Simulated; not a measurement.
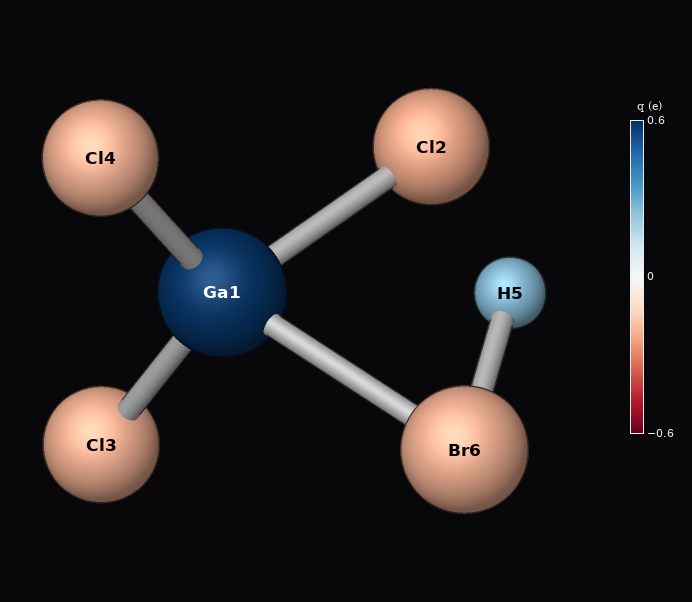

Atoms are coloured by their Mulliken charges. Geometry: start. Level of theory: RKS PBE0-D4/def2-SVP.

List the Mulliken charges.

```
atom  value (e)
 Ga1       0.58
 Cl2      −0.22
 Cl3      −0.21
 Cl4      −0.21
  H5       0.25
 Br6      −0.21
```

Mulliken values depend strongly on the basis set and can even reverse the polarity of a bond.

A run of the PBE0-D4/def2-SVP calculation behind this (6 atoms in its input) took 22 s on 8 threads of Intel Xeon 6975P-C. The host was shared with other jobs. The program was a development build.
